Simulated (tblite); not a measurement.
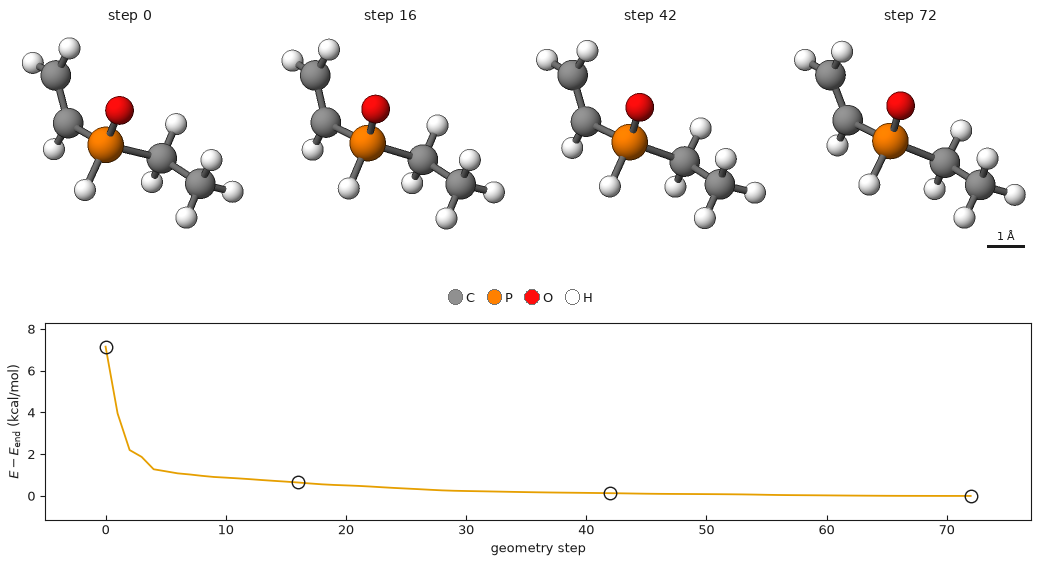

Frames of a relaxation of C4H9OP, marked on the history of the run. A ball-and-stick model, seen from a free direction.

The calculation used GFN2-xTB geometry optimisation, gas phase (tblite 0.8.0). 

**Describe the path.**

The largest moves after the best rigid fit, 0.31 Å, are those of H atoms. Largest moves by element: H 0.31 Å, O 0.25 Å, P 0.22 Å, C 0.19 Å. Some distances before and after: O–P 1.522 → 1.463 Å, C–P 1.752 → 1.808 Å, C–C 1.352 → 1.322 Å, C–H 1.104 → 1.088 Å. Bond angles that change, for instance: O–P–C 107.6° → 114.5°, C–P–C 100.0° → 106.5°, C–C–H 117.7° → 123.0°. The energy falls by 7.15 kcal/mol in 72 geometry steps. From step 0 to 16: the O atom moves most (0.13 Å), energy −6.51 kcal/mol. From step 16 to 42: an H atom moves most (0.21 Å), energy −0.51 kcal/mol. From step 42 to 72: an H atom moves most (0.19 Å), energy −0.13 kcal/mol.
